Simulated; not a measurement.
**Minibands of SnSe2/MgBr2 superlattices**

How do the layer thicknesses change the gap of SnSe2/MgBr2? The crystals are SnSe2 1T layers and MgBr2 1T layers, on a common net of side 3.835 Å (-0.1 % and +0.1 % against typed lattice constants near PBE's). Layer spacings come from each crystal relaxed along the normal on that net, and the joins take the mean spacing. The stacks are then relaxed. The first steps treat the bulk crystals alone. r2SCAN has lattice constants of its own, so the true strain differs.

Program: an electronic-structure code. Level of theory: r2SCAN+D3(BJ) DFT, plane waves, PAW files, in the first sound run; inputs show where later runs differ. Results are calculated unless marked as measured.

## (1) Starting point

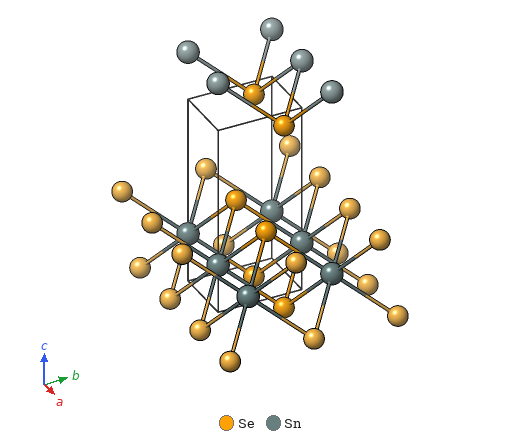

Start, viewed slightly off an axis; selenium orange, tin teal. 2×1×1 cells are drawn. Some periodic images of atoms are drawn too.

## (2) Relaxing along the normal, strain -0.0013, crystal SnSe2 1T layers

The crystal is held to the common net and relaxed along the normal.

Contents of input.yaml:

```yaml
crystal:
  lattice:
    - [3.835, 0.0, 0.0]
    - [-1.9175, 3.3212074235, 0.0]
    - [0.0, 0.0, 6.14]
  atoms:
    - { symbol: Se, position: [0.3333333333, 0.6666666667, 0.0] }
    - { symbol: Sn, position: [0.0, 0.0, 0.2589576547] }
    - { symbol: Se, position: [0.6666666667, 0.3333333333, 0.5179153094] }
kpoints:
  mp_grid: { grid: [8, 8, 4] }
scf:
  occupations: { method: fixed }
  max_iter: 120
hamiltonian:
  xc: r2scan
  dispersion: d3bj
output: {}
relax:
  f_tol: 0.01
  max_steps: 40
  cell: { fix: [a, b, angles] }
```

Launch:

```console
$ dft run input.yaml --threads 4 --pin off --max-ram 10240MiB --backend cpu --events-out ev --progress --plain --runs-dir out
```

Numbers of over 12 decimals in the logs are rounded to 6 here.

The program printed:

```text
Warning: the engine holds no damping parameters fitted to this dispersion correction and functional, so the run takes those fitted to r2scan beside the three-body term, which d3bj leaves out (hamiltonian.dispersion, under Limitations)
Engine: dft, aarch64-unknown-linux-gnu
Pseudopotentials: kind: paw
Pseudopotential: Se, paw, valence charge 16, recommended cutoff 500 eV (meta_gga), Se.paw
Pseudopotential: Sn, paw, valence charge 14, recommended cutoff 500 eV (meta_gga), Sn.paw
Functional definition: r2SCAN
  parameter k0 = 0.174
  parameter k1 = 0.065
  parameter a1 = 4.9479
  exchange = r2scan_x(k0 = k0, k1 = k1, a1 = a1)
  correlation = r2scan_c
Crystal: 3 atoms, lattice volume = 78.204 Å³
Basis set: ecut = 500 eV, 1961 PW (Γ), exchange–correlation on 120×120×180 points (64 copies of the dense FFT grid, shifted against one another)
Bands: 28, of which v1, the nominal top of the filled ones, is band 23 counted from 1 (22 counted from 0)
Symmetry: 12 space group operations
Space group: P-3m1 (ITA 164), of the structure as read, at distance tolerance 4.3e-5 Å
k-points: 35 of 256
Non-local potential: Se, projectors of the file, l = 0: 2, l = 1: 2, l = 2: 3, l = 3: 1
Non-local potential: Sn, projectors of the file, l = 0: 2, l = 1: 2, l = 2: 2, l = 3: 2
PAW form: soft (Blöchl's): semilocal exchange-correlation on the pseudo side does not see the compensation charge
PAW frozen core: Se, regenerated for the run's functional (the file was generated under x = pbe(κ = 0.804, μ = 0.219515), c = pbe(β = 0.066725))
PAW frozen core: Sn, regenerated for the run's functional (the file was generated under x = pbe(κ = 0.804, μ = 0.219515), c = pbe(β = 0.066725))
PAW one-centre angular grid: Se, 590 points (default); XC on 160 Gauss nodes
PAW one-centre angular grid: Sn, 590 points (default); XC on 249 of its mesh's 2787 points in the sphere
Initial density: superposition of atomic densities (neutral atoms: chi_scale 0, normalization atom), corrected by the library's trained network
Initial wavefunctions: pseudopotential atomic-orbital guess
Functional: x = r2scan, c = r2scan; τ floored in thin density (d = 2e-4 eV/Å³)
SCF iter   1: F=—  HF=-16996.637824 eV  |F-HF|=—  |Δ(HF+E_count)|=         —  Δρ=6.69e-3  dr2=5.64e-2  dr2_τ=6.54e-3  ethr=1.77e-3  ⟨swp⟩=5.0  Hψ=3574  notcnv=0  defer=104
preconditioner: auto → Resta (q_TF=auto, 2.497 Å⁻¹)  ε∞=2.6  [insulator: Δε(μ)=1.010 eV  Ē_g=16.814 eV  n_scr=22 (ndim 8)  ℏωp=21.4 eV  f_vac=0.061  ε∞_Penn≈2.6]
SCF iter   2: F=—  HF=-16996.649633 eV  |F-HF|=—  |Δ(HF+E_count)|=   1.18e-2  Δρ=3.04e-3  dr2=5.18e-3  dr2_τ=2.36e-4  ethr=1.23e-4  ⟨swp⟩=2.9  Hψ=2078  notcnv=0  defer=104
SCF iter   3: F=—  HF=-16996.650059 eV  |F-HF|=—  |Δ(HF+E_count)|=   4.26e-4  Δρ=1.20e-3  dr2=7.84e-4  dr2_τ=1.45e-5  ethr=1.13e-5  ⟨swp⟩=2.9  Hψ=1744  notcnv=0  defer=70
automatic band count: iteration 3 solves 27 bands in place of 28: the levels show a gap, and the empty bands left out lie too high to hold charge; the band table lists the bands solved (type scf.n_extra_bands for more)
SCF iter   4: F=—  HF=-16996.650152 eV  |F-HF|=—  |Δ(HF+E_count)|=   9.26e-5  Δρ=2.19e-4  dr2=2.24e-5  dr2_τ=9.65e-7  ethr=1.70e-6  ⟨swp⟩=2.0  Hψ=1283  notcnv=0  defer=70
SCF iter   5: F=—  HF=-16996.650164 eV  |F-HF|=—  |Δ(HF+E_count)|=   1.19e-5  Δρ=6.56e-5  dr2=2.24e-6  dr2_τ=5.82e-8  ethr=4.86e-8  ⟨swp⟩=2.0  Hψ=1691  notcnv=0
SCF iter   6: F=-16996.650165 eV  HF=-16996.650165 eV  |F-HF|=1.33e-8  |Δ(HF+E_count)|=   1.56e-6  Δρ=7.77e-6  dr2=5.28e-8  dr2_τ=6.76e-10  ethr=2.17e-10  ⟨swp⟩=3.5  Hψ=3942  notcnv=0
SCF 1 converged in 6 iterations: F = -16996.650165 eV  dr2 = 5.28e-8
  greatest PAW one-centre occupation: 1.000 electrons in one spin orbital (limit 2), on the Se atom at site 2 (counted from 0), in its partial waves of l = 2
relax step   1: F+E_penalty+E_count = -16996.65016538 eV  Δ(F+E_penalty+E_count) = +0.000e0 eV  max|allowed force component| = 2.263e-1 eV/Å  Δτ_max = 0.0000 Å  P = -0.761 GPa  Ω = 78.204 Å³  fix = [a, b, alpha, beta, gamma]  reactions: a -0.671, b -0.671 GPa  (6 SCF iters, dr2 threshold 1.00e-7 eV, accepted)
Crystal: 3 atoms, lattice volume = 79.191 Å³
Basis set: ecut = 500 eV, 1985 PW (Γ), exchange–correlation on 120×120×180 points (64 copies of the dense FFT grid, shifted against one another)
Initial density: handed on by an earlier stage of this run
Initial wavefunctions: those handed on with the density
iter 1 solved again at ethr=5.29e-5 eV; its pass at ethr=3.10e-3 eV (dr2=2.43e-2 eV) is discarded
SCF iter   1: F=—  HF=-16996.552568 eV  |F-HF|=—  |Δ(HF+E_count)|=         —  Δρ=5.72e-3  dr2=2.41e-2  dr2_τ=4.08e-2  ethr=5.29e-5  ⟨swp⟩=2.0  Hψ=4443  notcnv=0  defer=58
automatic band count: iteration 1 solves 27 bands in place of 28: the levels show a gap, and the empty bands left out lie too high to hold charge; the band table lists the bands solved (type scf.n_extra_bands for more)
preconditioner: auto → Resta (q_TF=auto, 2.492 Å⁻¹)  ε∞=2.7  [insulator: Δε(μ)=1.154 eV  Ē_g=16.517 eV  n_scr=22 (ndim 8)  ℏωp=21.3 eV  f_vac=0.109  ε∞_Penn≈2.7]
SCF iter   2: F=—  HF=-16996.622802 eV  |F-HF|=—  |Δ(HF+E_count)|=   7.02e-2  Δρ=2.77e-3  dr2=4.49e-3  dr2_τ=5.13e-5  ethr=5.23e-5  ⟨swp⟩=2.9  Hψ=1331  notcnv=0  defer=70
SCF iter   3: F=—  HF=-16996.623053 eV  |F-HF|=—  |Δ(HF+E_count)|=   2.51e-4  Δρ=6.62e-4  dr2=3.41e-4  dr2_τ=1.13e-5  ethr=9.75e-6  ⟨swp⟩=2.0  Hψ=1317  notcnv=0  defer=70
SCF iter   4: F=—  HF=-16996.623211 eV  |F-HF|=—  |Δ(HF+E_count)|=   1.58e-4  Δρ=1.84e-4  dr2=2.79e-5  dr2_τ=1.02e-6  ethr=7.41e-7  ⟨swp⟩=2.0  Hψ=1820  notcnv=0  defer=70
SCF iter   5: F=—  HF=-16996.623212 eV  |F-HF|=—  |Δ(HF+E_count)|=   1.29e-6  Δρ=6.97e-5  dr2=4.01e-6  dr2_τ=6.98e-8  ethr=6.06e-8  ⟨swp⟩=2.0  Hψ=1750  notcnv=0  defer=2
SCF iter   6: F=-16996.623215 eV  HF=-16996.623215 eV  |F-HF|=1.55e-7  |Δ(HF+E_count)|=   2.03e-6  Δρ=1.57e-5  dr2=2.32e-7  dr2_τ=3.11e-9  ethr=6.52e-10  ⟨swp⟩=3.0  Hψ=3899  notcnv=0
SCF 2 converged in 6 iterations: F = -16996.623215 eV  dr2 = 2.32e-7
relax step   2: F+E_penalty+E_count = -16996.62321468 eV  Δ(F+E_penalty+E_count) = +2.695e-2 eV  max|allowed force component| = 5.994e-1 eV/Å  Δτ_max = 0.0938 Å  P = +1.844 GPa  Ω = 79.191 Å³  energy of the carried Pulay correction = -3.709e-5 eV  fix = [a, b, alpha, beta, gamma]  (6 SCF iters, dr2 threshold 3.00e-7 eV, rejected (line search))
Crystal: 3 atoms, lattice volume = 78.828 Å³
iter 1 solved again at ethr=2.46e-5 eV; its pass at ethr=3.10e-3 eV (dr2=1.13e-2 eV) is discarded
SCF iter   1: F=—  HF=-16996.661767 eV  |F-HF|=—  |Δ(HF+E_count)|=         —  Δρ=3.85e-3  dr2=1.23e-2  dr2_τ=1.77e-2  ethr=2.46e-5  ⟨swp⟩=2.0  Hψ=3775  notcnv=0  defer=64
automatic band count: iteration 1 solves 27 bands in place of 28: the levels show a gap, and the empty bands left out lie too high to hold charge; the band table lists the bands solved (type scf.n_extra_bands for more)
preconditioner: auto → Resta (q_TF=auto, 2.494 Å⁻¹)  ε∞=2.7  [insulator: Δε(μ)=0.994 eV  Ē_g=16.405 eV  n_scr=22 (ndim 8)  ℏωp=21.3 eV  f_vac=0.081  ε∞_Penn≈2.7]
SCF iter   2: F=—  HF=-16996.655683 eV  |F-HF|=—  |Δ(HF+E_count)|=   6.08e-3  Δρ=1.88e-3  dr2=1.96e-3  dr2_τ=2.13e-5  ethr=2.46e-5  ⟨swp⟩=2.7  Hψ=1324  notcnv=0  defer=68
SCF iter   3: F=—  HF=-16996.655895 eV  |F-HF|=—  |Δ(HF+E_count)|=   2.12e-4  Δρ=5.17e-4  dr2=2.11e-4  dr2_τ=5.22e-6  ethr=4.26e-6  ⟨swp⟩=2.9  Hψ=1645  notcnv=0  defer=70
SCF iter   4: F=—  HF=-16996.655974 eV  |F-HF|=—  |Δ(HF+E_count)|=   7.90e-5  Δρ=1.38e-4  dr2=1.47e-5  dr2_τ=4.08e-7  ethr=4.60e-7  ⟨swp⟩=2.0  Hψ=1819  notcnv=0  defer=70
SCF iter   5: F=—  HF=-16996.655974 eV  |F-HF|=—  |Δ(HF+E_count)|=   5.85e-8  Δρ=4.25e-5  dr2=1.45e-6  dr2_τ=4.52e-8  ethr=3.21e-8  ⟨swp⟩=2.0  Hψ=1750  notcnv=0  defer=2
SCF iter   6: F=—  HF=-16996.655975 eV  |F-HF|=—  |Δ(HF+E_count)|=   6.93e-7  Δρ=1.23e-5  dr2=1.31e-7  dr2_τ=1.62e-9  ethr=3.14e-9  ⟨swp⟩=2.0  Hψ=1750  notcnv=0  defer=1
SCF iter   7: F=—  HF=-16996.655975 eV  |F-HF|=—  |Δ(HF+E_count)|=   1.23e-7  Δρ=3.33e-6  dr2=7.64e-9  dr2_τ=2.09e-10  ethr=2.84e-10  ⟨swp⟩=2.0  Hψ=1400  notcnv=0  defer=1
SCF iter   8: F=—  HF=-16996.655975 eV  |F-HF|=—  |Δ(HF+E_count)|=   3.74e-9  Δρ=6.31e-7  dr2=3.05e-10  dr2_τ=7.19e-12  ethr=1.66e-11  ⟨swp⟩=2.0  Hψ=1719  notcnv=0  defer=1
SCF iter   9: F=-16996.655975 eV  HF=-16996.655975 eV  |F-HF|=1.46e-11  |Δ(HF+E_count)|=  1.86e-10  Δρ=1.35e-7  dr2=1.69e-11  dr2_τ=5.94e-13  ethr=1.00e-12  ⟨swp⟩=6.7  Hψ=4634  notcnv=0
SCF 3 converged in 9 iterations: F = -16996.655975 eV  dr2 = 1.69e-11
relax step   3: F+E_penalty+E_count = -16996.65597525 eV  Δ(F+E_penalty+E_count) = -5.810e-3 eV  max|allowed force component| = 9.156e-3 eV/Å  Δτ_max = 0.0319 Å  P = -0.196 GPa  Ω = 78.828 Å³  energy of the carried Pulay correction = -2.350e-5 eV  fix = [a, b, alpha, beta, gamma]  reactions: a -0.321, b -0.321 GPa  (9 SCF iters, accepted)
[...]
relax step   4: F+E_penalty+E_count = -16996.65606497 eV  Δ(F+E_penalty+E_count) = -8.971e-5 eV  max|allowed force component| = 3.022e-3 eV/Å  Δτ_max = 0.0049 Å  P = -0.203 GPa  Ω = 79.042 Å³  energy of the carried Pulay correction = -3.153e-5 eV  fix = [a, b, alpha, beta, gamma]  reactions: a -0.328, b -0.328 GPa  (6 SCF iters, dr2 threshold 7.48e-9 eV, accepted)
Basis set: ecut = 500 eV, 1985 PW (Γ), exchange–correlation on 120×120×192 points (64 copies of the dense FFT grid, shifted against one another)
Initial wavefunctions: pseudopotential atomic-orbital guess (no wavefunctions were taken with the density)
iter 1 solved again at ethr=1.21e-7 eV; its pass at ethr=3.10e-3 eV (dr2=5.54e-5 eV) is discarded
SCF iter   1: F=—  HF=-16996.656076 eV  |F-HF|=—  |Δ(HF+E_count)|=         —  Δρ=5.20e-5  dr2=3.98e-8  dr2_τ=6.85e-9  ethr=1.21e-7  ⟨swp⟩=3.1  Hψ=6269  notcnv=0  defer=104
preconditioner: auto → Resta (q_TF=auto, 2.493 Å⁻¹)  ε∞=2.6  [insulator: Δε(μ)=1.047 eV  Ē_g=16.904 eV  n_scr=22 (ndim 8)  ℏωp=21.3 eV  f_vac=0.087  ε∞_Penn≈2.6]
SCF iter   2: F=—  HF=-16996.656096 eV  |F-HF|=—  |Δ(HF+E_count)|=   1.94e-5  Δρ=2.62e-5  dr2=1.00e-8  dr2_τ=1.67e-7  ethr=8.65e-11  ⟨swp⟩=2.2  Hψ=1589  notcnv=0  defer=73
SCF iter   3: F=—  HF=-16996.656099 eV  |F-HF|=—  |Δ(HF+E_count)|=   3.28e-6  Δρ=7.34e-7  dr2=1.91e-10  dr2_τ=9.60e-11  ethr=2.18e-11  ⟨swp⟩=2.3  Hψ=1234  notcnv=0  defer=75
SCF iter   4: F=-16996.656099 eV  HF=-16996.656099 eV  |F-HF|=0.00e0  |Δ(HF+E_count)|=   2.65e-9  Δρ=1.30e-7  dr2=1.81e-11  dr2_τ=1.35e-12  ethr=1.00e-12  ⟨swp⟩=6.7  Hψ=4573  notcnv=0
SCF 5 converged in 4 iterations: F = -16996.656099 eV  dr2 = 1.81e-11
relax step   5: F+E_penalty+E_count = -16996.65609893 eV  Δ(F+E_penalty+E_count) = -3.396e-5 eV  max|allowed force component| = 3.017e-3 eV/Å  Δτ_max = 0.0000 Å  P = -0.203 GPa  Ω = 79.042 Å³  fix = [a, b, alpha, beta, gamma]  reactions: a -0.328, b -0.328 GPa  stress off target by 4.77e-2 GPa on what of the cell is left free  SCF on the basis re-selected at this cell (its energy is not comparable with the rows above)  (4 SCF iters)
basis re-selected at this cell: Δ(F+E_penalty+E_count) = -3.396e-5 eV, ΔP = +0.001 GPa vs the last step (what re-selecting the basis moved, of the pressure what is left beyond the Pulay correction that the steps carried, after the strain that the cell walked since its last selection, with what the two solves' SCF thresholds leave and, on support functions, any second-order correction that the steps lacked; it is no measure of the basis error at this ecutwfc). The dense FFT grid was sized anew with the basis: this SCF ran on 30×30×48 points, the steps before it on 30×30×45, so part of this shift can come from that change (see relax.cell in the input reference). [rest of the remark cut]
SCF converged after 4 iterations
Free energy (F): -16996.656099 eV
Harris-Foulkes:  -16996.656099 eV  (|F-HF|=0.00e0)
Internal energy: -16996.656099 eV  (E = F + TS)
E sigma→0 (E₀):  -16996.656099 eV
Fermi energy:    7.460411 eV
--- Per-component energies (eV) ---
  E_band       = -908.783256
  E_kinetic    = 424.615463
  E_local      = -6108.434876  (includes V_loc(G=0)·N_el)
  E_nonlocal   = -1221.997869
  E_hartree    = 3126.434698
  E_xc         = -569.628659
  E_vxc        = -313.787176  (∫ρ·V_xc dr)
  E_paw        = -8014.910614  (= ΣΔE_a)
  E_vpaw       = 41.262608  (= ΣTr[D̂ρ^β])
  E_aug_tail   = -0.000421  (compensation charges beyond the density's cutoff)
  E_vtau       = 16.689500  (kinetic-family band-sum trace: ∫τ·v_τ [+ j·A + Jᵃ·Aᵃ] dr)
  E_ewald      = -4629.443064
  E_disp       = -0.496539  (pairwise vdW)
  E_core_change = -2.794221  (= ΣΔE_core)
  E_smearing   = -0.000000  (= −TS)
  E_closure    = 0.000000  (closes the sum)
  Σ components = -16996.656099   (vs F -16996.656099, Δ=0.00e0)
--- Forces (eV/Å), atoms counted from 1 ---
  atom   1  Se     0.00000000    -0.00000000    -0.00301680
  atom   2  Sn     0.00000000     0.00000000     0.00000000
  atom   3  Se     0.00000000     0.00000000     0.00301680
  max |Σ_I F_I| component: 9.25e-18 eV/Å
--- Stress (GPa, compression-positive) ---
       -0.327709      -0.000000      -0.000000
       -0.000000      -0.327709       0.000000
       -0.000000       0.000000       0.047734
  P = ⅓ Tr σ = -0.2026 GPa (-2.026 kbar)
--- Relaxed structure (4 steps of the walk, 3 accepted, 1 SCFs on fresh bases) ---
  F+E_penalty+E_count = -16996.65609893 eV   max|allowed force component| = 3.017e-3 eV/Å   (the final SCF, on the basis selected at the relaxed cell)
  cell:  # Å, volume = 79.0423 Å³
    - [3.835000, 0, 0]
    - [-1.917500, 3.321207, 0]
    - [0, 0, 6.205804]
  atoms:
    - { symbol: Se, position: [0.333333, 0.666667, 0.00599722] }
    - { symbol: Sn, position: [0, 0, 0.258958] }
    - { symbol: Se, position: [0.666667, 0.333333, 0.511918] }
```

Elapsed: 14 s, on 4 threads of Arm Neoverse V2, shared host; peak memory 0.63 GiB.

Relaxation path:

| step | energy less that of the first step (eV) | largest force component (eV/Å) | pressure (GPa) | volume (Å³) |
| --- | --- | --- | --- | --- |
| 1 | 0.0000 | 0.2263 | -0.76 | 78.20 |
| 2 | 0.0269 | 0.5994 | 1.84 | 79.19 |
| 3 | -0.0058 | 0.0092 | -0.20 | 78.83 |
| 4 | -0.0059 | 0.0030 | -0.20 | 79.04 |
| 5* | -0.0059 | 0.0030 | -0.20 | 79.04 |

Relaxation steps marked * repeat the geometry before them on a plane-wave basis chosen anew for their cell, so energy and pressure can jump there. Relaxation step 2 was tried and not accepted.

The run keeps the 12 symmetry operations that it works with, so distortions that break them were not tested.

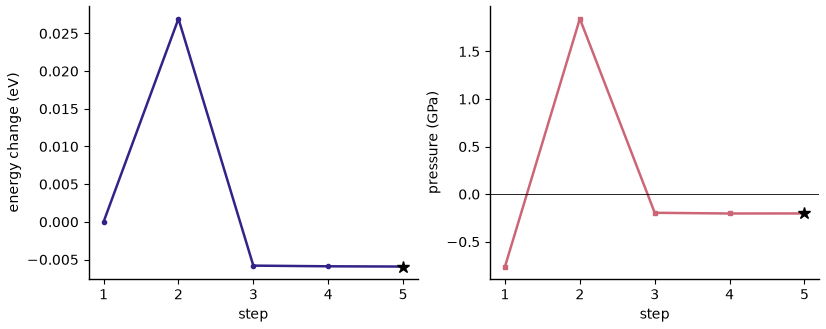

Energy and pressure along the relaxation. Stars mark steps on a basis chosen anew.

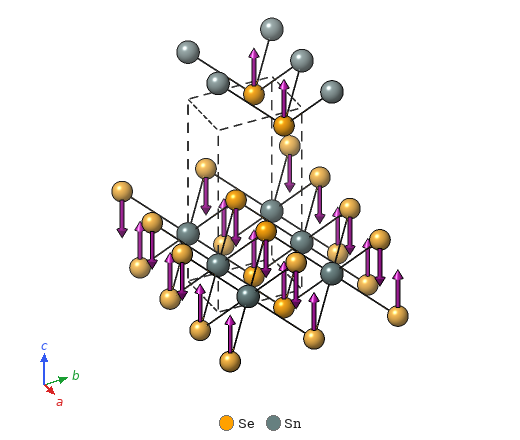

Displacements in the relaxation, exaggerated, measured against the changing cell; the longest in the cell stands for 0.04 Å. 2×1×1 cells are drawn. Some periodic images of atoms are drawn too.

| conventional cell, symmetrised | before | after | change |
| --- | --- | --- | --- |
| a (Å) | 3.835 | 3.835 | -0.0 % |
| b (Å) | 3.835 | 3.835 | -0.0 % |
| c (Å) | 6.140 | 6.206 | +1.1 % |
| volume (Å³/atom) | 26.07 | 26.35 | +1.1 % |

The atoms that moved most (Å, as changes of fractional coordinates times the final cell):

| atom | dx | dy | dz | length |
| --- | --- | --- | --- | --- |
| Se3 | 0.000 | 0.000 | -0.037 | 0.037 |
| Se1 | 0.000 | 0.000 | 0.037 | 0.037 |

The relaxed structure:

```xyz
3
Lattice="3.8350 0.0000 0.0000 -1.9175 3.3212 0.0000 0.0000 0.0000 6.2058" Properties=species:S:1:pos:R:3 pbc="T T T"
Se    0.0000    2.2141    0.0372
Sn    0.0000    0.0000    1.6070
Se    1.9175    1.1071    3.1769
```

This step gave:

```
free energy  : -16996.6561 eV
Fermi energy : 7.460 eV
pressure     : -0.2026 GPa
```

The relaxation ends with a largest force component of 0.0030 eV/Å.

## (3) The bulk crystal and its band edges, strain -0.0013, crystal SnSe2 1T layers

This step: r2SCAN DFT, plane waves, PAW files.

The band edges of this cell are searched, off the mesh as well.

Contents of input.yaml:

```yaml
crystal:
  lattice:
    - [3.835, 0.0, 0.0]
    - [-1.9175, 3.3212074235, 0.0]
    - [0.0, 0.0, 6.2058038486]
  atoms:
    - { symbol: Se, position: [0.3333333333, 0.6666666667, 0.0059972154] }
    - { symbol: Sn, position: [0.0, 0.0, 0.2589576547] }
    - { symbol: Se, position: [0.6666666667, 0.3333333333, 0.511918094] }
kpoints:
  mp_grid: { grid: [8, 8, 4] }
  band_path: { path: [VBM, CBM], npoints: 24 }
scf:
  occupations: { method: fixed }
  max_iter: 120
hamiltonian:
  xc: r2scan
output:
  eigenvalues: true
checkpoint:
  write: SnSe2.run
  compress: false
  write_wavefunctions: false
```

The program printed:

```text
[...]
Crystal: 3 atoms, lattice volume = 79.042 Å³
Basis set: ecut = 500 eV, 1985 PW (Γ), exchange–correlation on 120×120×192 points (64 copies of the dense FFT grid, shifted against one another)
Bands: 28, of which v1, the nominal top of the filled ones, is band 23 counted from 1 (22 counted from 0)
Symmetry: 12 space group operations
[...]
k-points: 35 of 256
[...]
SCF iter   1: F=—  HF=-16996.146022 eV  |F-HF|=—  |Δ(HF+E_count)|=         —  Δρ=6.56e-3  dr2=5.65e-2  dr2_τ=6.93e-3  ethr=1.77e-3  ⟨swp⟩=5.0  Hψ=3577  notcnv=0  defer=102
[...]
SCF iter   6: F=-16996.159560 eV  HF=-16996.159560 eV  |F-HF|=1.16e-8  |Δ(HF+E_count)|=   1.55e-6  Δρ=7.20e-6  dr2=4.61e-8  dr2_τ=5.76e-10  ethr=2.17e-10  ⟨swp⟩=7.6  Hψ=4451  notcnv=0
SCF 1 converged in 6 iterations: F = -16996.159560 eV  dr2 = 4.61e-8
[...]
NSCF: frozen V_eff on 34 k-points
[...]
SCF converged after 6 iterations
Free energy (F): -16996.159560 eV
[...]
Internal energy: -16996.159560 eV  (E = F + TS)
E sigma→0 (E₀):  -16996.159560 eV
Fermi energy:    7.460321 eV
[...]
--- Band table (eV; the first three rows and the last of 35) ---
  k-point 0: bands = [... 19 lower, 6.8676, 7.1453, 7.1453, 7.4078, 8.8824, 11.0147, 12.5154, 12.5154, ... 1 higher]
  k-point 1: bands = [... 19 lower, 6.8064, 6.8064, 7.2360, 7.2360, 9.7167, 11.0053, 12.3756, 12.3756, ... 1 higher]
  k-point 2: bands = [... 19 lower, 6.7644, 6.7644, 7.3083, 7.3083, 10.2591, 10.9544, 12.2436, 12.2436, ... 1 higher]
  k-point 34: bands = [... 19 lower, 3.5256, 4.1634, 6.9880, 7.1179, 9.9455, 12.5985, 12.6448, 13.9936, ... 1 higher]
```

The job ended after 9.9 s (4 threads; peak memory 0.55 GiB).

Reading the cycles: dr2 is the Hartree energy of the density residual (eV), the measure of convergence; HF is the Harris–Foulkes estimate of the energy, which meets the free energy F at convergence.

Numbers from this step:

- free energy: -16996.1596 eV
- gap on the k-mesh: 1.047 eV
- gap on path: 0.8995 eV, by band count; negative where bands overlap
- edge places on path: 0, 0.7276 1/A along the path

Electronic bands along the path, in eV, zero at the Fermi level (highest filled level under fixed occupations); # counts the bands kept:

| point | #3 | #4 | #5 | #6 | #7 | #8 | #9 | #10 |
| --- | --- | --- | --- | --- | --- | --- | --- | --- |
| VBM | -1.77 | -0.60 | -0.44 | 0.04 | 2.50 | 4.50 | 4.67 | 5.50 |
| CBM | -2.38 | -2.19 | -0.84 | -0.57 | 0.94 | 4.70 | 5.84 | 6.45 |

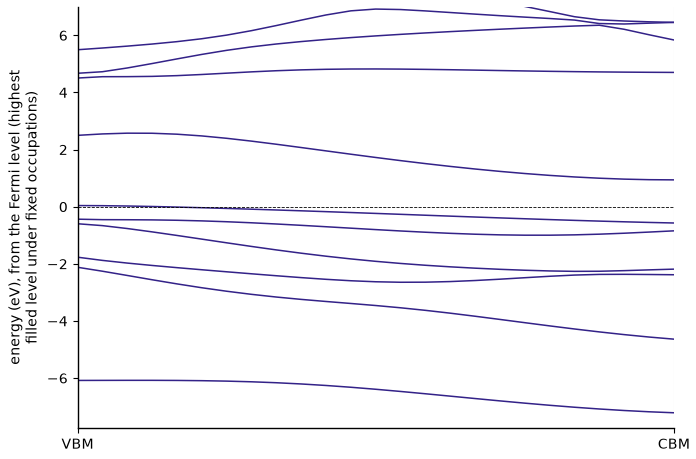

Electronic bands along the path.

The searched edges give 0.899 eV, under the 1.05 eV of the mesh, which misses an edge.

(Part 1 of 5 ends here.)

[Logs are printed without paths, hosts, clocks, repeated set-up lines and the standing remarks that a program may print on its own settings, such as how far it seeks lower states.]

[Hosts, paths, dates, database ids (printed as entryN), source tags and the programs' standing remarks are cut or masked in the printed files.]
